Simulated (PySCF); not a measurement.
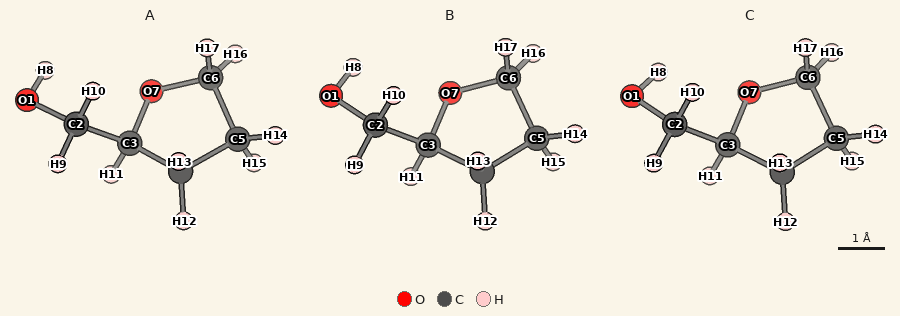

3 geometries from one relaxation of C5H10O2, in shuffled order. A ball-and-stick model, seen from a free direction.

The start comes from GFN2-xTB. Its atoms were then displaced at random by about 0.01 Å.

These are results of PySCF, PBE0-D3(BJ)/def2-SVP geometry optimisation, gas phase, not measurements. 

Q: Put them in the order of the run, from the start to the converged end.

A: A, C, B. They are steps 0, 1, 4, at +0.152 eV, +0.036 eV relative to the last. After 4 geometry steps the energy has fallen by 0.152 eV. The atom that moves furthest after the best rigid fit is an H atom (0.19 Å). By element the largest moves are H 0.19 Å, O 0.14 Å, C 0.05 Å. Among the contacts that change: C–C 1.491 → 1.534 Å, H–O 0.998 → 0.967 Å, C–C 1.544 → 1.517 Å, C–H 1.089 → 1.112 Å. Among the angles between lasting bonds that change: O–C–H 104.9° → 108.4°, H–C–H 110.3° → 107.0°, C–C–H 107.2° → 110.4°. The run took 53 s on 1 thread of AMD EPYC 7R43 64-Core Processor, with other jobs on the host.
